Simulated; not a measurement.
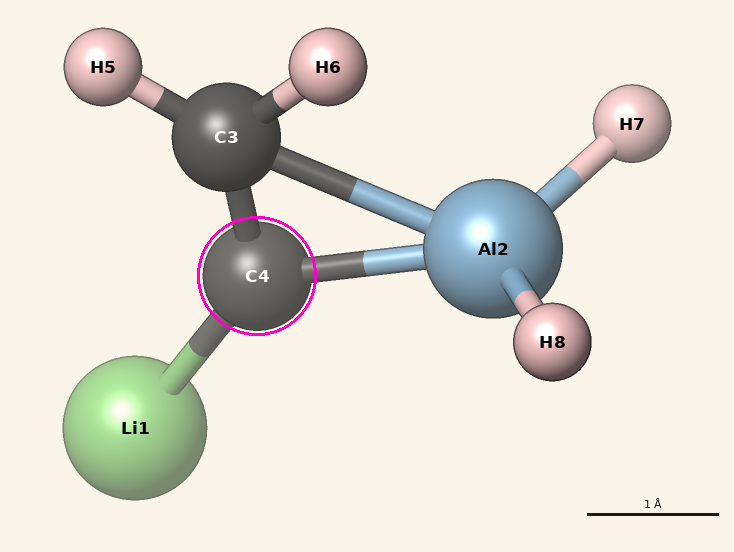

Orthographic view. Depth is shown by fading: the farther an atom, the more it takes the colour of the background. The computed structure is the end point of a PBE0-D4/def2-TZVP optimisation. No frequency run is at hand to confirm it as a minimum.

**Name the neighbours of the circled atom.**

The circled atom is C4; it is bonded to Li1, Al2, C3.

**Which atom is farthest from the viewer?**

Li1, 1.8 Å behind the mean position.

**Which atom is nearest the viewer?**

H8, 1.5 Å in front of the mean position.

Run time: the PBE0-D4/def2-TZVP run behind this (8 atoms in its input) needed 10 s of wall time on 2 threads of AMD EPYC 9B45. The host was shared with other jobs. The program was a development build.
